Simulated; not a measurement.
Geometry relaxation of Ge

The run: geometry relaxation of Ge (Fd-3m, 2 atoms in the cell). Method and program: DFT, PBE, PAW with the program's default frozen-core files, scalar-relativistic, no spin polarisation.

The structure was built on a prototype by a generator; it need not be a known phase. It belongs to a series of runs on one base structure; here: bulk cell relaxed.

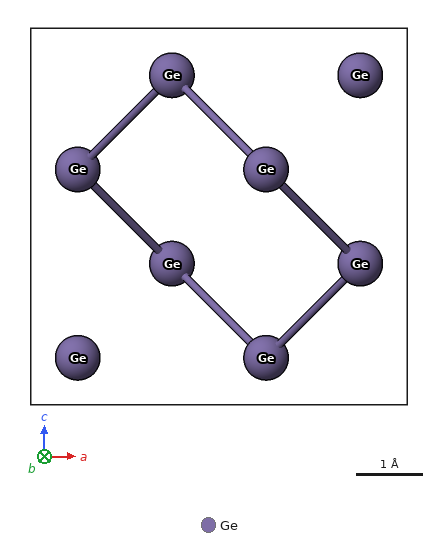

**Figure 1.** The input geometry (ball-and-stick view of the cell 4 times as large as that of the calculation, set on its symmetry axes, along the b axis).

**Input file**
```yaml
crystal:
  lattice:
    - [0.0, 2.8859806916, 2.8859806916]
    - [2.8859806916, 0.0, 2.8859806916]
    - [2.8859806916, 2.8859806916, 0.0]
  atoms:
    - { symbol: Ge, position: [-0.125, -0.125, -0.125] }
    - { symbol: Ge, position: [0.125, 0.125, 0.125] }
kpoints:
  mp_grid: { grid: [10, 10, 10] }
scf:
  occupations: { method: fermi_dirac, width: 0.02 }
hamiltonian:
  xc: pbe
  pseudopotentials: { kind: paw }
output:
  forces: true
  stress: true
  write_density: true
  write_potential: true
  elf: true
  volumetric_format: npy
relax:
  f_tol: 0.005
  max_steps: 40
  cell: {}
```

Launched with:
```bash
dft run input.yaml --threads 1 --pin off --max-ram 3584MiB --backend cpu --events-out ev --progress --plain --runs-dir out
```

**The program's output**
```
Engine: dft, x86_64-unknown-linux-gnu
Pseudopotentials: kind: paw
Pseudopotential: Ge, paw, valence charge 14, recommended cutoff 420 eV (normal), Ge.paw
Functional definition: PBE
  parameter kappa = 0.804
  parameter beta = 0.06672455060314922
  exchange = pbe_x(kappa = kappa, mu = beta*pi^2/3)
  correlation = pbe_c(beta = beta)
Crystal: 2 atoms, lattice volume = 48.074 Å³
Basis set: ecut = 420 eV, 941 PW (Γ), exchange–correlation on 60×60×60 points (8 copies of the dense FFT grid, shifted against one another)
Bands: 18, of which v1, the nominal top of the filled ones, is band 14 counted from 1 (13 counted from 0)
Symmetry: 48 space group operations
Space group: Fd-3m (ITA 227), of the structure as read, at distance tolerance 3.6e-5 Å
k-points: 47 of 1000
Non-local potential: Ge, projectors of the file, l = 0: 2, l = 1: 2, l = 2: 3, l = 3: 1
PAW form: soft (Blöchl's): semilocal exchange-correlation on the pseudo side does not see the compensation charge
PAW one-centre angular grid: Ge, 590 points (default); XC on 64 Gauss nodes
Initial density: superposition of atomic densities (neutral atoms: chi_scale 0, normalization atom), corrected by the library's trained network
Initial wavefunctions: pseudopotential atomic-orbital guess
Functional: x = pbe(κ = 0.804, μ = 0.2195149727645171), c = pbe(β = 0.06672455060314922)
SCF iter   1: F=—  HF=-8589.964668 eV  |F-HF|=—  |Δ(HF+E_count)|=         —  Δρ=1.65e-3  dr2=1.65e-3  ethr=1.77e-3  ⟨swp⟩=6.0  Hψ=3930  notcnv=0
preconditioner: auto → none  [insulator: Δε(μ)=0.213 eV  Ē_g=23.200 eV  σ=0.020 eV  W_gap=0.68  n_scr=14 (ndim 8)  ℏωp=28.3 eV  f_vac=0.091  D(μ)=0.14/eV (n_scr^D=0)  ε∞_Penn≈2.5]
SCF iter   2: F=—  HF=-8589.964447 eV  |F-HF|=—  |Δ(HF+E_count)|=   2.21e-4  Δρ=8.79e-4  dr2=3.03e-4  ethr=5.89e-6  ⟨swp⟩=2.0  Hψ=2022  notcnv=0
SCF iter   3: F=—  HF=-8589.964510 eV  |F-HF|=—  |Δ(HF+E_count)|=   6.31e-5  Δρ=2.71e-4  dr2=3.13e-5  ethr=1.08e-6  ⟨swp⟩=2.0  Hψ=1548  notcnv=0
SCF iter   4: F=—  HF=-8589.964538 eV  |F-HF|=—  |Δ(HF+E_count)|=   2.80e-5  Δρ=8.65e-5  dr2=3.09e-6  ethr=1.12e-7  ⟨swp⟩=2.0  Hψ=1496  notcnv=0
iter 5 did not close the SCF: its close was put off for the readings that it lacked (scf_convergence_deferred on its scf_iter line)
SCF iter   5: F=-8589.964542 eV  HF=-8589.964542 eV  |F-HF|=8.13e-8  |Δ(HF+E_count)|=   3.86e-6  Δρ=1.47e-5  dr2=5.14e-8  ethr=1.10e-8  ⟨swp⟩=2.0  Hψ=1507  notcnv=0
SCF iter   6: F=-8589.964542 eV  HF=-8589.964542 eV  |F-HF|=2.43e-9  |Δ(HF+E_count)|=   6.62e-9  Δρ=2.55e-6  dr2=1.44e-9  ethr=1.84e-10  ⟨swp⟩=5.0  Hψ=4693  notcnv=0
SCF 1 converged in 6 iterations: F = -8589.964542 eV  dr2 = 1.44e-9
  greatest PAW one-centre occupation: 0.998 electrons in one spin orbital (limit 2), on the Ge atom at site 1 (counted from 0), in its partial waves of l = 2
relax step   1: F+E_penalty+E_count = -8589.96454226 eV  Δ(F+E_penalty+E_count) = +0.000e0 eV  max|allowed force component| = 2.313e-17 eV/Å  Δτ_max = 0.0000 Å  P = -0.332 GPa  Ω = 48.074 Å³  (6 SCF iters, dr2 threshold 1.00e-7 eV, accepted)
Crystal: 2 atoms, lattice volume = 47.845 Å³
Initial density: handed on by an earlier stage of this run
Initial wavefunctions: those handed on with the density
iter 1 solved again at ethr=1.12e-7 eV; its pass at ethr=3.10e-3 eV (dr2=3.13e-5 eV) is discarded
SCF iter   1: F=—  HF=-8589.964850 eV  |F-HF|=—  |Δ(HF+E_count)|=         —  Δρ=2.08e-4  dr2=2.39e-5  ethr=1.12e-7  ⟨swp⟩=2.0  Hψ=4651  notcnv=0
preconditioner: auto → none  [insulator: Δε(μ)=0.213 eV  Ē_g=23.223 eV  σ=0.020 eV  W_gap=0.61  n_scr=14 (ndim 8)  ℏωp=28.4 eV  f_vac=0.083  D(μ)=0.14/eV (n_scr^D=0)  ε∞_Penn≈2.5]
SCF iter   2: F=—  HF=-8589.964855 eV  |F-HF|=—  |Δ(HF+E_count)|=   4.98e-6  Δρ=9.87e-5  dr2=4.77e-6  ethr=8.53e-8  ⟨swp⟩=1.0  Hψ=846  notcnv=0
SCF iter   3: F=-8589.964856 eV  HF=-8589.964856 eV  |F-HF|=3.38e-8  |Δ(HF+E_count)|=   1.26e-6  Δρ=1.71e-5  dr2=4.63e-8  ethr=7.14e-10  ⟨swp⟩=6.0  Hψ=5310  notcnv=0
SCF 2 converged in 3 iterations: F = -8589.964856 eV  dr2 = 4.63e-8
relax step   2: F+E_penalty+E_count = -8589.96485581 eV  Δ(F+E_penalty+E_count) = -3.136e-4 eV  max|allowed force component| = 2.139e-17 eV/Å  Δτ_max = 0.0000 Å  P = -0.055 GPa  Ω = 47.845 Å³  energy of the carried Pulay correction = +3.575e-5 eV  (3 SCF iters, dr2 threshold 2.00e-7 eV, accepted)
Crystal: 2 atoms, lattice volume = 47.799 Å³
iter 1 solved again at ethr=4.25e-9 eV; its pass at ethr=3.10e-3 eV (dr2=1.19e-6 eV) is discarded
SCF iter   1: F=—  HF=-8589.964866 eV  |F-HF|=—  |Δ(HF+E_count)|=         —  Δρ=4.94e-5  dr2=1.07e-6  ethr=4.25e-9  ⟨swp⟩=2.0  Hψ=4651  notcnv=0
preconditioner: auto → none  [insulator: Δε(μ)=0.213 eV  Ē_g=23.227 eV  σ=0.020 eV  W_gap=0.59  n_scr=14 (ndim 8)  ℏωp=28.4 eV  f_vac=0.083  D(μ)=0.14/eV (n_scr^D=0)  ε∞_Penn≈2.5]
SCF iter   2: F=—  HF=-8589.964871 eV  |F-HF|=—  |Δ(HF+E_count)|=   4.62e-6  Δρ=2.29e-5  dr2=2.16e-7  ethr=3.82e-9  ⟨swp⟩=2.4  Hψ=1523  notcnv=0
SCF iter   3: F=—  HF=-8589.964871 eV  |F-HF|=—  |Δ(HF+E_count)|=   1.35e-7  Δρ=7.34e-6  dr2=1.31e-8  ethr=7.72e-10  ⟨swp⟩=2.8  Hψ=1512  notcnv=0
SCF iter   4: F=-8589.964871 eV  HF=-8589.964871 eV  |F-HF|=6.73e-10  |Δ(HF+E_count)|=   3.89e-9  Δρ=1.29e-6  dr2=4.28e-10  ethr=2.71e-11  ⟨swp⟩=6.9  Hψ=4396  notcnv=0
SCF 3 converged in 4 iterations: F = -8589.964871 eV  dr2 = 4.28e-10
relax step   3: F+E_penalty+E_count = -8589.96487086 eV  Δ(F+E_penalty+E_count) = -1.504e-5 eV  max|allowed force component| = 1.677e-17 eV/Å  Δτ_max = 0.0000 Å  P = +0.000 GPa  Ω = 47.799 Å³  energy of the carried Pulay correction = +4.285e-5 eV  (4 SCF iters, dr2 threshold 7.59e-9 eV, accepted)
Initial wavefunctions: pseudopotential atomic-orbital guess (no wavefunctions were taken with the density)
iter 1 solved again at ethr=1.83e-7 eV; its pass at ethr=3.10e-3 eV (dr2=5.14e-5 eV) is discarded
SCF iter   1: F=—  HF=-8589.964821 eV  |F-HF|=—  |Δ(HF+E_count)|=         —  Δρ=4.02e-6  dr2=2.22e-9  ethr=1.83e-7  ⟨swp⟩=3.0  Hψ=5983  notcnv=0
eigensolver tolerance schedule: the retry pair's looser diagonalisation over-reported the residual by 23175.39 of it (diagonalisation noise at an unbounded share of the residual, at the tolerance the schedule requests for it); recorded, not acted on — ethr = c·dr2/N_el stays at c = 1.0e-1
preconditioner: auto → none  [insulator: Δε(μ)=0.213 eV  Ē_g=23.226 eV  σ=0.020 eV  W_gap=0.59  n_scr=14 (ndim 8)  ℏωp=28.4 eV  f_vac=0.083  D(μ)=0.14/eV (n_scr^D=0)  ε∞_Penn≈2.5]
SCF iter   2: F=—  HF=-8589.964826 eV  |F-HF|=—  |Δ(HF+E_count)|=   5.31e-6  Δρ=2.26e-6  dr2=8.05e-10  ethr=7.92e-12  ⟨swp⟩=3.0  Hψ=1982  notcnv=0
SCF iter   3: F=—  HF=-8589.964826 eV  |F-HF|=—  |Δ(HF+E_count)|=   1.86e-9  Δρ=4.75e-7  dr2=4.04e-11  ethr=2.87e-12  ⟨swp⟩=2.0  Hψ=1428  notcnv=0
SCF iter   4: F=-8589.964826 eV  HF=-8589.964826 eV  |F-HF|=7.28e-12  |Δ(HF+E_count)|=  8.00e-11  Δρ=4.34e-8  dr2=7.13e-13  ethr=1.00e-12  ⟨swp⟩=5.0  Hψ=3202  notcnv=0
SCF 4 converged in 4 iterations: F = -8589.964826 eV  dr2 = 7.13e-13
relax step   4: F+E_penalty+E_count = -8589.96482638 eV  Δ(F+E_penalty+E_count) = +4.448e-5 eV  max|allowed force component| = 3.238e-17 eV/Å  Δτ_max = 0.0000 Å  P = +0.000 GPa  Ω = 47.799 Å³  stress off target by 2.80e-4 GPa  SCF on the basis re-selected at this cell (its energy is not comparable with the rows above)  (4 SCF iters)
```

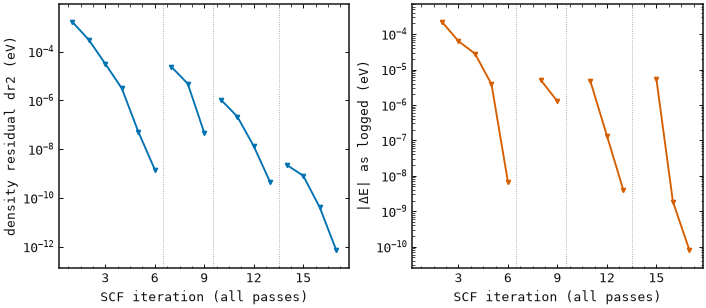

**Figure 2.** Convergence of the self-consistent field: density residual dr2 and size of the energy change against the SCF iteration. The dotted lines part the SCF passes of the relaxation: geometry steps, rejected trials and re-solves on a re-selected basis. The passes take 6, 3, 4 and 4 iterations.

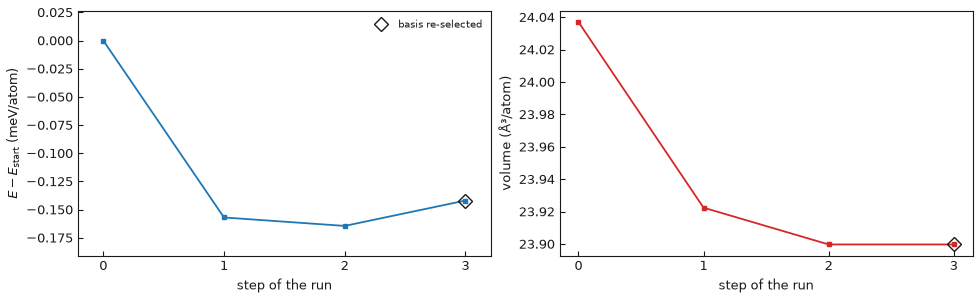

**Figure 3.** Progress of the relaxation, step by step (the first geometry is step 0 here and step 1 in the log). No atom moves by more than 0.005 Å relative to the cell. The volume changes by −0.6 %, with a = b = c 5.772 → 5.761 Å (−0.2 %). Among the contacts that change: Ge1–Ge2 2.499 → 2.495 Å. The space group stays Fd-3m (No. 227). After 2 geometry steps the energy has fallen by 0.2 meV per atom. All forces vanish by symmetry, so only the cell relaxes. Pressure: −0.33 GPa at the start and 0.00 GPa at the end. A last SCF at the same geometry on a re-selected plane-wave basis shifts the energy by +0.0 meV per atom. (Atoms are counted from 1 in the order of the input.)

```
basis re-selected at this cell: Δ(F+E_penalty+E_count) = +4.448e-5 eV, ΔP = +0.000 GPa vs the last step (what re-selecting the basis moved, of the pressure what is left beyond the Pulay correction that the steps carried, after the strain that the cell walked since its last selection, with what the two solves' SCF thresholds leave and, on support functions, any second-order correction that the steps lacked; it is no measure of the basis error at this ecutwfc). This SCF's stress stands 2.80e-4 GPa from its target on what of the cell is left free (relax.cell.stress_tol is 5.00e-2 GPa) and its largest allowed force component is 3.24e-17 eV/Å (relax.f_tol is 5.00e-3 eV/Å): within both
SCF converged after 4 iterations
Free energy (F): -8589.964826 eV
Harris-Foulkes:  -8589.964826 eV  (|F-HF|=7.28e-12)
Internal energy: -8589.964660 eV  (E = F + TS)
E sigma→0 (E₀):  -8589.964743 eV
Entropy (-TS):   -0.000167 eV (-0.083 meV/atom)
Fermi energy:    7.869206 eV
--- Per-component energies (eV) ---
  E_band       = -315.468383
  E_kinetic    = 221.733001
  E_local      = -5018.272376  (includes V_loc(G=0)·N_el)
  E_nonlocal   = 836.388767
  E_hartree    = 2199.088356
  E_xc         = -150.587268
  E_vxc        = -128.459994  (∫ρ·V_xc dr)
  E_paw        = -4039.285257  (= ΣΔE_a)
  E_vpaw       = -625.035199  (= ΣTr[D̂ρ^β])
  E_aug_tail   = 0.000780  (compensation charges beyond the density's cutoff)
  E_ewald      = -2639.030662
  E_smearing   = -0.000167  (= −TS)
  E_closure    = 0.000000  (closes the sum)
  Σ components = -8589.964826   (vs F -8589.964826, Δ=0.00e0)
--- Forces (eV/Å), atoms counted from 1 ---
  atom   1  Ge     0.00000000     0.00000000    -0.00000000
  atom   2  Ge    -0.00000000     0.00000000     0.00000000
  max |Σ_I F_I| component: 6.48e-17 eV/Å
--- Stress (GPa, compression-positive) ---
        0.000280       0.000000      -0.000000
       -0.000000       0.000280       0.000000
       -0.000000       0.000000       0.000280
  P = ⅓ Tr σ = 0.0003 GPa (0.003 kbar)
--- Band table (eV; the first three rows and the last of 47) ---
  k-point 0: bands = ["-16.8545", "-16.8545", "-16.8545", "-16.8229", "-16.8229", "-16.6389", "-16.6389", "-16.6389", "-16.6304", "-16.6304", "-4.4953", "7.4221", "7.8766", "7.8766", "7.8766", "10.4014", "10.4014", "10.4014"]
  k-point 1: bands = ["-16.8595", "-16.8595", "-16.8531", "-16.8161", "-16.8161", "-16.6477", "-16.6477", "-16.6405", "-16.6226", "-16.6226", "-4.3794", "5.8891", "7.6631", "7.6631", "8.6455", "10.6895", "10.6895", "10.9004"]
  k-point 2: bands = ["-16.8672", "-16.8672", "-16.8492", "-16.8039", "-16.8039", "-16.6586", "-16.6586", "-16.6449", "-16.6142", "-16.6142", "-4.0388", "4.0771", "7.2487", "7.2487", "8.5337", "11.2272", "11.2272", "12.3506"]
  k-point 46: bands = ["-16.8952", "-16.8952", "-16.7766", "-16.7766", "-16.7290", "-16.7290", "-16.7002", "-16.7002", "-16.5830", "-16.5830", "-0.7385", "-0.7385", "4.2837", "4.2837", "11.1631", "11.1631", "13.4488", "13.4488"]
--- Relaxed structure (3 steps of the walk, 3 accepted, 1 SCFs on fresh bases) ---
  F+E_penalty+E_count = -8589.96482638 eV   max|allowed force component| = 3.238e-17 eV/Å   (the final SCF, on the basis selected at the relaxed cell)
  cell:  # Å, volume = 47.7994 Å³
    - [3.7578368742604983e-34, 2.8804751509894184, 2.8804751509894184]
    - [2.8804751509894184, 4.235528002344459e-34, 2.8804751509894184]
    - [2.8804751509894184, 2.8804751509894184, -1.1783047826071054e-34]
  atoms:
    - { symbol: Ge, position: [-0.125, -0.125, -0.125] }
    - { symbol: Ge, position: [0.125, 0.125, 0.125] }
```

**File rho_z.tsv**
```
# z_ang	rho[e/angstrom^3]
# format = dft-planar-average/11
# lattice	0.000000000	2.880475151	2.880475151
# lattice	2.880475151	0.000000000	2.880475151
# lattice	2.880475151	2.880475151	-0.000000000
# sites	2
# site	32	-0.720118788	-0.720118788	-0.720118788
# site	32	0.720118788	0.720118788	0.720118788
0.000000	7.504221e-1
0.135787	8.520651e-1
0.271574	1.107983e0
0.407361	1.358066e0
0.543148	1.398912e0
0.678935	1.169977e0
0.814721	8.143253e-1
0.950508	5.097479e-1
1.086295	3.200879e-1
1.222082	2.188982e-1
1.357869	1.649676e-1
1.493656	1.337431e-1
1.629443	1.149981e-1
1.765230	1.034627e-1
1.901017	9.687635e-2
2.036804	9.480210e-2
2.172590	9.687635e-2
2.308377	1.034627e-1
2.444164	1.149981e-1
2.579951	1.337431e-1
2.715738	1.649676e-1
2.851525	2.188982e-1
2.987312	3.200879e-1
3.123099	5.097479e-1
3.258886	8.143253e-1
3.394673	1.169977e0
3.530459	1.398912e0
3.666246	1.358066e0
3.802033	1.107983e0
3.937820	8.520651e-1
```

**File v_z.tsv**
```
# z_ang	v_es[eV]	v_tot[eV]
# format = dft-planar-average/11
# xc	pbe
# density_cutoff_ev	1680
# datasets	Ge=:simpson_from_first_knot:soft
# lattice	0.000000000	2.880475151	2.880475151
# lattice	2.880475151	0.000000000	2.880475151
# lattice	2.880475151	2.880475151	-0.000000000
# sites	2
# site	32	-0.720118788	-0.720118788	-0.720118788
# site	32	0.720118788	0.720118788	0.720118788
0.000000	-1.334940e0	-1.289696e1
0.135787	-1.211137e0	-1.271302e1
0.271574	-8.223332e-1	-1.217188e1
0.407361	-1.667591e-1	-1.129683e1
0.543148	6.736972e-1	-1.015680e1
0.678935	1.574641e0	-8.872004e0
0.814721	2.504357e0	-7.484497e0
0.950508	3.507247e0	-5.956174e0
1.086295	4.583947e0	-4.299675e0
1.222082	5.718934e0	-2.583045e0
1.357869	6.888169e0	-9.026932e-1
1.493656	8.005391e0	6.311318e-1
1.629443	8.917595e0	1.869574e0
1.765230	9.519885e0	2.698782e0
1.901017	9.845790e0	3.157917e0
2.036804	9.951973e0	3.310116e0
2.172590	9.845790e0	3.157917e0
2.308377	9.519885e0	2.698782e0
2.444164	8.917595e0	1.869574e0
2.579951	8.005391e0	6.311318e-1
2.715738	6.888169e0	-9.026932e-1
2.851525	5.718934e0	-2.583045e0
2.987312	4.583947e0	-4.299675e0
3.123099	3.507247e0	-5.956174e0
3.258886	2.504357e0	-7.484497e0
3.394673	1.574641e0	-8.872004e0
3.530459	6.736972e-1	-1.015680e1
3.666246	-1.667591e-1	-1.129683e1
3.802033	-8.223332e-1	-1.217188e1
3.937820	-1.211137e0	-1.271302e1
```

**Trajectory as extended XYZ (Å, eV, eV/Å), 4 frames, from step=1 to step=4**
```
2
Lattice="0.0000 2.8860 2.8860 2.8860 0.0000 2.8860 2.8860 2.8860 0.0000" Properties=species:S:1:pos:R:3:forces:R:3 step=1 energy=-8589.96454 pressure_GPa=-0.33
Ge   -0.7215   -0.7215   -0.7215    0.0000   0.0000   0.0000
Ge    0.7215    0.7215    0.7215    0.0000   0.0000   0.0000
2
Lattice="0.0000 2.8814 2.8814 2.8814 0.0000 2.8814 2.8814 2.8814 0.0000" Properties=species:S:1:pos:R:3:forces:R:3 step=2 energy=-8589.96486 pressure_GPa=-0.06
Ge   -0.7203   -0.7203   -0.7203    0.0000   0.0000   0.0000
Ge    0.7203    0.7203    0.7203    0.0000   0.0000   0.0000
2
Lattice="0.0000 2.8805 2.8805 2.8805 0.0000 2.8805 2.8805 2.8805 0.0000" Properties=species:S:1:pos:R:3:forces:R:3 step=3 energy=-8589.96487 pressure_GPa=0.00
Ge   -0.7201   -0.7201   -0.7201    0.0000   0.0000   0.0000
Ge    0.7201    0.7201    0.7201    0.0000   0.0000   0.0000
2
Lattice="0.0000 2.8805 2.8805 2.8805 0.0000 2.8805 2.8805 2.8805 0.0000" Properties=species:S:1:pos:R:3:forces:R:3 step=4 energy=-8589.96483 pressure_GPa=0.00
Ge   -0.7201   -0.7201   -0.7201    0.0000   0.0000   0.0000
Ge    0.7201    0.7201    0.7201    0.0000   0.0000   0.0000
```

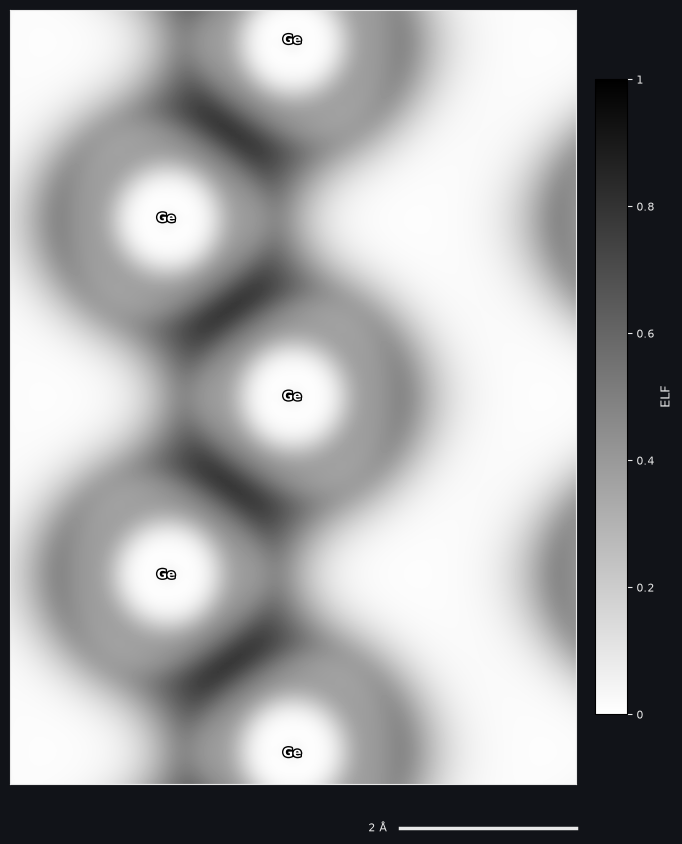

**Figure 4.** ELF on the (110) plane of the conventional cell. Ge–Ge (2.49 Å): the ELF peaks at about 0.80 between the atoms, as expected for localised, shared-pair bonding. In a PAW calculation such maps are meaningful between the atoms, not at the nuclei.

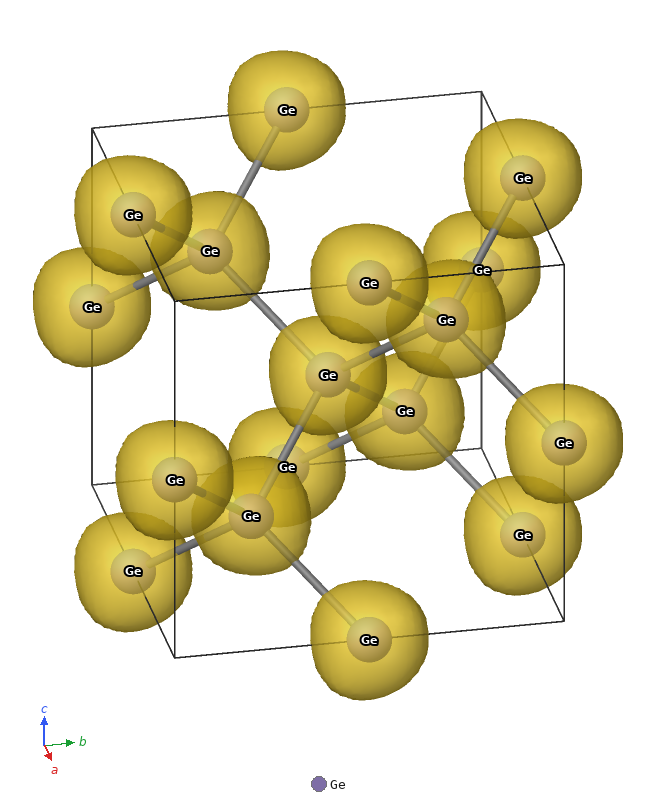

**Figure 5.** Isosurface of the valence electron density at 0.6 e/Å³ (yellow), seen at an oblique angle. Sticks mark near contacts. The outline is the cell set on symmetry axes. At this value the density breaks into separate islands; it holds about 75 % of the electrons treated as valence (semicore included). It is pinched off along the Ge–Ge (2.49 Å) contacts. On the grid the lowest density along these lines, outside the cores, is 0.47 e/Å³ (Ge–Ge, 2.49 Å).

**Summary**

| quantity | value |
| --- | --- |
| outcome | converged |
| space group (tolerance 0.01 Å) | Fd-3m (227) |
| electrons treated | 28 |
| free energy | −8589.9648 eV |
| Fermi energy | 7.869 eV |
| pressure | 0.00 GPa |
| final volume | 47.80 Å³ |
| largest force (length of the vector) at the end | under 0.001 eV/Å |
| final cell | a = 4.074 Å, b = 4.074 Å, c = 4.074 Å, α = 60.00°, β = 60.00°, γ = 60.00° |
| hardware | 1 thread of Intel Xeon (Granite Rapids), 64 GiB of memory available, shared host |
| wall time | 3.5 s |
| peak memory | 0.38 GiB |
